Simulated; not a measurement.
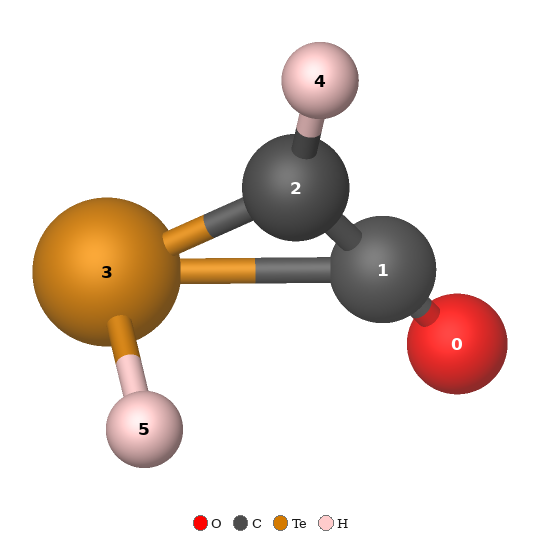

The structure as it stands in the input. Atoms are numbered from 0, in the order of the input.

Input file:

```yaml
crystal:
  periodic: [false, false, false]
  atoms:
    - {symbol: O, position_ang: [-0.138205, -1.648275, 0.773870]}
    - {symbol: C, position_ang: [0.215821, -0.801345, 0.331366]}
    - {symbol: C, position_ang: [0.587268, 0.150893, -0.179243]}
    - {symbol: Te, position_ang: [-0.849108, 0.384614, -1.102680]}
    - {symbol: H, position_ang: [1.582126, 0.752120, -0.152713]}
    - {symbol: H, position_ang: [-1.397901, 1.161995, 0.329401]}
basis:
  gaussian: {orbitals: def2-SVP}
hamiltonian: {xc: pbe, dispersion: d4}
relax: {f_tol: 0.03, max_steps: 250}
```

It was started with:

```sh
dft run in.yaml --threads 2 --pin off --events-out ev --progress --plain --max-ram 4352MiB
```

Output (its end):

```
mean field -11437.46003455 eV, -420.3189036807 hartree, gradient 1.6e-5 eV, S^2 0.000000; 1 other end points of the search recorded, 0 dependent functions left out
the calculation of the forces begins
reference -11437.46006140 eV, -420.3189046676 hartree; 23, 23 occupied and 55, 55 virtual orbitals, 895 factors
Total energy: -11437.59450719 eV, -420.3238454593 hartree
Atom 0 at     0.262544    -2.121608     0.974903 Å, force     0.005109     0.002403    -0.011042 eV/Å
Atom 1 at     0.435129    -1.083725     0.451934 Å, force    -0.007791    -0.002593     0.015623 eV/Å
Atom 2 at     0.596403     0.088197    -0.147430 Å, force    -0.000656    -0.004615    -0.003512 eV/Å
Atom 3 at    -1.094039     0.789972    -1.218703 Å, force     0.006965    -0.005044    -0.000147 eV/Å
Atom 4 at     1.546818     0.637686    -0.119237 Å, force    -0.002394     0.004365    -0.003126 eV/Å
Atom 5 at    -1.746854     1.689480     0.058533 Å, force    -0.001233     0.005484     0.002204 eV/Å
Dipole moment:     0.042167     0.239458    -0.081350 e Å
```

Timing: the calculation behind this (6 atoms in its input) took 9.5 s of wall time on 2 threads of Arm Neoverse V2. The host was shared, so the time is rough. The program was a development build.
